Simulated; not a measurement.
# CH₇BClN: what the fields show

```xyz
11

B    -0.9591   -0.9198    0.1886
Cl    0.0811   -2.3198   -0.4533
H    -1.6815   -0.4650   -0.6632
H    -1.5079   -1.2186    1.2199
H     0.7755   -0.1606    1.2048
N     0.0928    0.2473    0.5697
C     0.7844    0.8663   -0.5743
H    -0.4148    0.9537    1.0961
H     0.0352    1.3165   -1.2230
H     1.4977    1.6215   -0.2422
H     1.2965    0.0784   -1.1228
```

The reactant side of a reaction path; geometry: PBE0-D4/def2-TZVP.

Method: RKS PBE0-D4/def2-TZVPP.

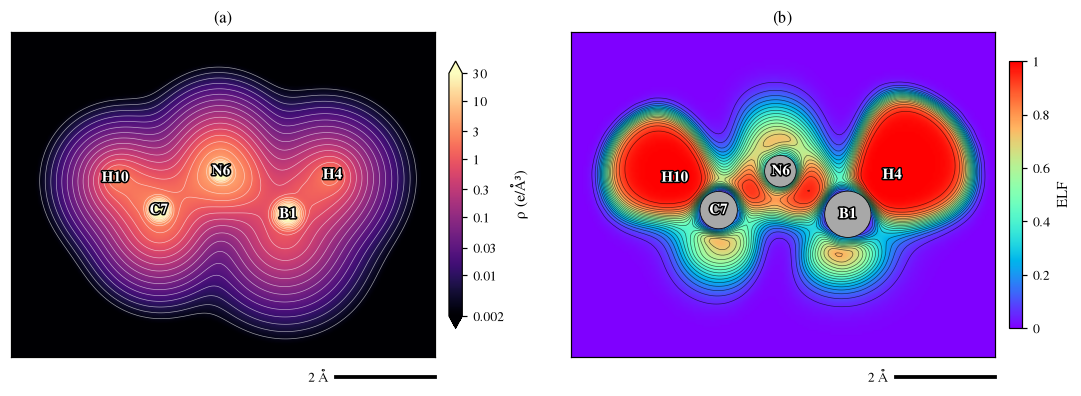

Figure 1. (a) electron density; (b) electron localisation function on the plane of atoms N6, C7 and H10. Grey discs cover the atomic cores in the ELF map.

### What does the map show?

The plane passes through B, H, N and C nuclei. C–N (1.47 Å): ρ is about 1.9 e/Å³ halfway; the ELF peaks at about 0.95 between the atoms, as expected for localised, covalent bonding. B–N (1.62 Å): ρ at the midpoint is about 1.2 e/Å³; the ELF peaks at about 0.95 between the atoms; a shared but strongly polarised pair. C–H (1.09 Å): the density is about 2 e/Å³ at the midpoint; the ELF climbs to about 1 towards the hydrogen, as it does in any bond to H (an ordinary covalent bond to hydrogen). B–H (1.21 Å): the density is about 1.2 e/Å³ at the midpoint; the ELF climbs to about 1 towards the hydrogen; an ordinary covalent bond to hydrogen.

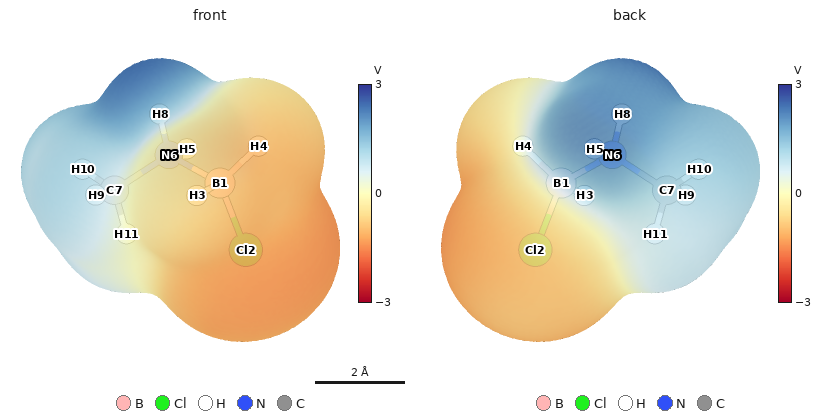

Figure 2. The electrostatic potential painted on the density surface at 0.001 e/bohr³, seen from the front and from behind; the colour scale runs from red (negative) to blue (positive).

### Which sites attract a positive test charge, and which a negative one?

A positive charge is drawn to the negative regions and a negative charge to the positive ones. The most negative region (about −1.4 V, or −32 kcal/mol for a unit charge) lies over Cl2, the most positive (about +2.4 V, or +55 kcal/mol for a unit charge) over H8.

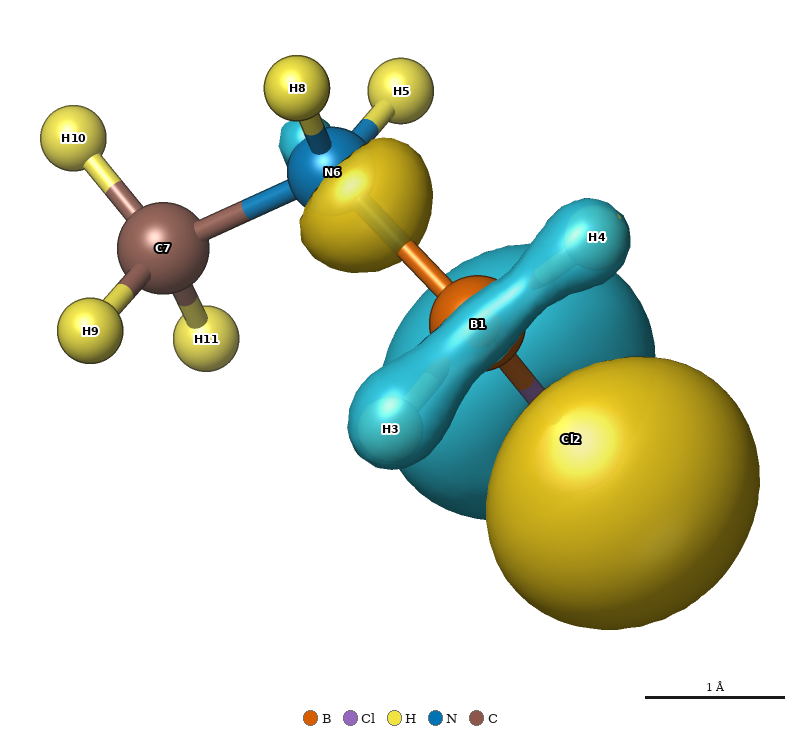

Figure 3. The HOMO−1 at ±0.15 Å⁻³ᐟ² (yellow and cyan are the two phases), seen at a tilt.

### Describe this orbital and give its energy.

Its weight (Hirshfeld) is mainly on Cl2 (about 80 %) and B1 (about 5 %); largely a lone pair of Cl2. Its energy is −7.78 eV.

Time and hardware: the PBE0-D4/def2-TZVPP run behind this (11 atoms in its input) needed 2.4 s on 4 threads of Arm Neoverse V1. Launch command: `dft run in.yaml --threads 4 --pin off --events-out ev --progress --plain --max-ram 9574MiB`. The host was shared, and the program was a development build.
